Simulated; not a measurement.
```xyz
4
charge 0, multiplicity 1
O     0.0875   -0.1000   -0.3262
Si    0.4655   -0.5322   -1.7349
F    -0.8920    1.1488    0.4091
F     0.4314   -0.6223    1.3075
```

Work out the structure from the coordinates.

Formula SiOF₂. Judged by distances it falls into 3 fragments: SiO, F, F. This geometry has C2v symmetry. All atoms lie on one plane.

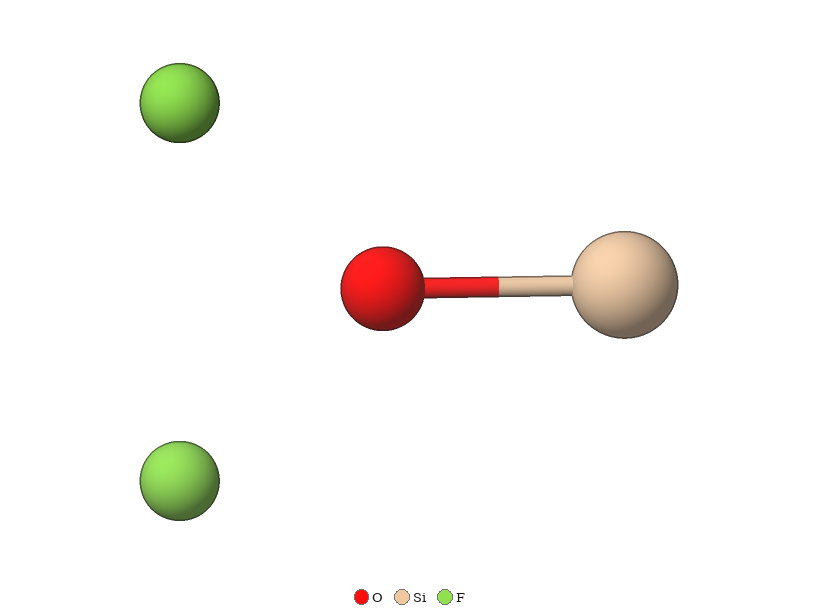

The picture comes from a calculation with the program.

Time and hardware: the r2SCAN-D4/def2-TZVPP run behind this (4 atoms in its input) took 4.4 s (wall time) on 2 threads of Arm Neoverse V1. The host was shared, so the time is rough. The program was a development build.
